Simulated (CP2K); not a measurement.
**C2H2ClO+ (SMILES [O+]#CCCl) at GFN1-xTB**

What is the energy difference between two shapes of C2H2ClO+ at GFN1-xTB? 

The calculation is run with CP2K 2026.2.

1 further run of the same task is left out (set aside as unsound or not needed).

## 1. The molecule

The species is C2H2ClO+ (6 atoms), meant as a singlet with charge +1. SMILES: `[O+]#CCCl`. The coordinates come from a GFN2-xTB relaxation.

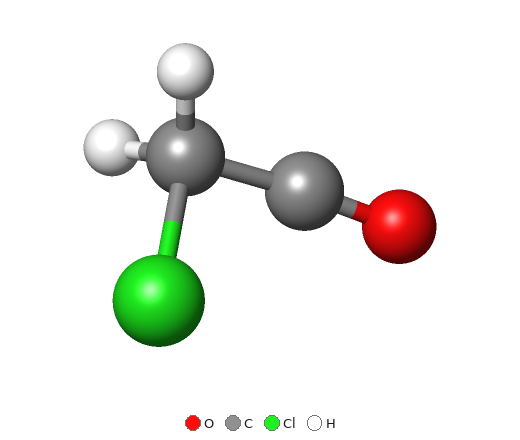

The structure, seen from a chosen angle (oxygen red, carbon grey, chlorine green, hydrogen white).

## 2. Energy and forces at GFN1-xTB

The input, qs.inp:

```
&FORCE_EVAL
  METHOD Quickstep
  &DFT
    CHARGE 1
    # Quickstep
    &QS
      METHOD XTB
      EPS_DEFAULT 1.0E-10
      &XTB
        GFN_TYPE 1
        CHECK_ATOMIC_CHARGES F
      &END XTB
    &END QS
    # isolated system
    &POISSON
      PERIODIC NONE
      POISSON_SOLVER ANALYTIC
    &END POISSON
    # self-consistent field
    &SCF
      SCF_GUESS ATOMIC
      EPS_SCF 1.0E-06
      MAX_SCF 100
      &DIAGONALIZATION
        ALGORITHM STANDARD
      &END DIAGONALIZATION
      &MIXING
        METHOD DIRECT_P_MIXING
        ALPHA 0.4
      &END MIXING
    &END SCF
    &PRINT
      &MOMENTS
        PERIODIC F
        REFERENCE COM
        MAX_MOMENT 1
      &END MOMENTS
      &MO ON
        ENERGIES T
        OCCUPATION_NUMBERS T
        NDIGITS 6
        &EACH
          QS_SCF 0
        &END EACH
        ADD_LAST NUMERIC
      &END MO
      &HIRSHFELD OFF
      &END HIRSHFELD
    &END PRINT
  &END DFT
  &SUBSYS
    # box in angstrom
    &CELL
      ABC 12.3 13.1 11.8
      PERIODIC NONE
    &END CELL
    &COORD
      O      6.825560     5.004065     6.793140
      C      6.734080     6.061585     6.450590
      C      6.518220     7.345415     5.962750
      Cl     4.992310     6.948495     5.006860
      H      7.307690     7.714495     5.292570
      H      6.303540     8.095935     6.736670
    &END COORD
  &END SUBSYS
  # extra output
  &PRINT
    &FORCES ON
    &END FORCES
  &END PRINT
&END FORCE_EVAL

&GLOBAL
  PROJECT_NAME qs
  RUN_TYPE ENERGY_FORCE
  PRINT_LEVEL MEDIUM
&END GLOBAL
```

Launch:

```console
$ OMP_NUM_THREADS=1 cp2k.psmp qs.inp > qs.out
```

The program printed:

```text
CP2K| version string:                                       CP2K version 2026.2
[...]
 GLOBAL| Method name                                                        CP2K
[...]
 GLOBAL| Run type                                                   ENERGY_FORCE
[...]
                             - Atoms:                                          6
[...]
                             - Spherical basis functions:                     25
[...]
 Number of electrons:                                                         22
[...]
     1 P_Mix/Diag. 0.40E+00    0.0     1.50398901       -13.3322396121 -1.33E+01
[...]
    11 DIIS/Diag.  0.43E-06    0.0     0.00000020       -13.6874695109 -1.49E-10
  *** SCF run converged in    11 steps ***
[...]
 TB_DIPOLE| Moment [Debye]          2.18512493       2.50663088       0.85718519
 TB_DIPOLE| Derivative [a.u.]       0.00000000       0.00000000       0.00000000
[...]
 ENERGY| Total FORCE_EVAL ( QS ) energy [hartree]            -13.687469510934198
 FORCES| Atomic forces [hartree/bohr]
 FORCES|   Atom     x               y               z               |f|
 FORCES|      1 -6.52437463E-04 -3.60465828E-03  4.49356376E-04   3.69068518E-03
 FORCES|      2 -2.78810022E-03  5.42773782E-03 -3.21730102E-03   6.89817850E-03
 FORCES|      3 -1.42691657E-02  3.32634961E-03 -1.09609180E-02   1.82979620E-02
 FORCES|      4  1.83536809E-02  6.22893688E-04  1.25803855E-02   2.22600920E-02
 FORCES|      5 -1.49825528E-03 -2.43214035E-03  2.20952200E-03   3.61137966E-03
 FORCES|      6  8.54277788E-04 -3.34018249E-03 -1.06104484E-03   3.60727401E-03
 FORCES| Sum     4.98732999E-18  4.94396191E-17 -1.99059519E-16
 FORCES| Total atomic force                                       2.05167837E-16
[...]
```

Run time: 0.5 s. Hardware: 1 thread of Arm Neoverse N1, shared host; peak memory 0.15 GiB.

## 3. The distorted shape, same level

The input, calc.inp:

```
&global
  project calc
  run_type ENERGY_FORCE
  print_level MEDIUM
&end

&force_eval
  method QS
  &dft
    charge 1
    &qs
      method XTB
      eps_default 1.0E-10
      &xtb
        gfn_type 1
        check_atomic_charges F
      &end
    &end
    &poisson
      periodic NONE
      poisson_solver ANALYTIC
    &end
    &scf
      scf_guess ATOMIC
      eps_scf 1.0E-06
      max_scf 100
      &diagonalization
        algorithm STANDARD
      &end
      &mixing
        method DIRECT_P_MIXING
        alpha 0.4
      &end
    &end
    ! extra output
    &print
      &moments
        periodic F
        reference COM
        max_moment 1
      &end
      &mo ON
        energies T
        occupation_numbers T
        ndigits 6
        &each
          qs_scf 0
        &end
        add_last NUMERIC
      &end
      &hirshfeld OFF
      &end
    &end
  &end
  &subsys
    &cell
      abc 12.4 12.9 11.9
      periodic NONE
    &end
    &coord
      O      6.798148     4.977711     6.893352
      C      6.757738     6.000366     6.364830
      C      6.458148     7.216172     5.972920
      Cl     4.982247     6.877759     5.006649
      H      7.417754     7.530934     5.242996
      H      6.164414     7.922289     6.768426
    &end
  &end
  &print
    &forces ON
    &end
  &end
&end
```

Launch:

```console
$ OMP_NUM_THREADS=1 cp2k.psmp -i calc.inp > calc.out 2>&1
```

The program printed:

```text
CP2K| version string:                                       CP2K version 2026.2
[...]
 GLOBAL| Method name                                                        CP2K
[...]
 GLOBAL| Run type                                                   ENERGY_FORCE
[...]
                             - Atoms:                                          6
[...]
                             - Spherical basis functions:                     25
[...]
 Number of electrons:                                                         22
[...]
     1 P_Mix/Diag. 0.40E+00    0.0     1.55546777       -13.2803871670 -1.33E+01
[...]
    12 DIIS/Diag.  0.60E-06    0.0     0.00000061       -13.6645913503 -1.04E-10
  *** SCF run converged in    12 steps ***
[...]
 TB_DIPOLE| Moment [Debye]          2.21632377       2.78852583       0.31991845
 TB_DIPOLE| Derivative [a.u.]       0.00000000       0.00000000       0.00000000
[...]
 ENERGY| Total FORCE_EVAL ( QS ) energy [hartree]            -13.664591350349617
 FORCES| Atomic forces [hartree/bohr]
 FORCES|   Atom     x               y               z               |f|
 FORCES|      1  4.97906951E-03  5.33242146E-02 -4.10745335E-02   6.74935574E-02
 FORCES|      2 -3.53839863E-03 -1.22694255E-01  7.83271797E-02   1.45607512E-01
 FORCES|      3  2.83006526E-02  7.43140264E-02 -6.38441038E-02   1.01978287E-01
 FORCES|      4  2.72112559E-03 -3.64620683E-03 -9.00811684E-04   4.63797482E-03
 FORCES|      5 -4.44959291E-02 -3.25368924E-04  3.18057155E-02   5.46954944E-02
 FORCES|      6  1.20334800E-02 -9.72410378E-04 -4.31344628E-03   1.28201420E-02
 FORCES| Sum    -5.55111512E-17 -6.21898366E-16 -7.71951947E-17
 FORCES| Total atomic force                                       6.29124919E-16
[...]
```

Wall time 0.5 s (1 thread of Arm Neoverse N1, shared host); peak memory 0.15 GiB.

## 4. Summary of results

Level: GFN1-xTB.

```
                                 quantity         value
                first shape: total energy  -13.68747 Eh
                 first shape: HOMO energy     -18.66 eV
           first shape: dispersion energy  -4.19 kJ/mol
    first shape: largest force on an atom    1.145 eV/Å
            distorted shape: total energy  -13.66459 Eh
             distorted shape: HOMO energy     -18.74 eV
       distorted shape: dispersion energy  -4.20 kJ/mol
distorted shape: largest force on an atom    7.487 eV/Å
   energy change with the atoms displaced      0.623 eV
```

What this shows: With the atoms displaced the energy rises by 0.62 eV (60.1 kJ/mol). The first shape isn't relaxed at this level, so the change isn't measured from a minimum. The largest force (first shape) is 1.14 eV/Å: the shape isn't a stationary point for this species at this level.
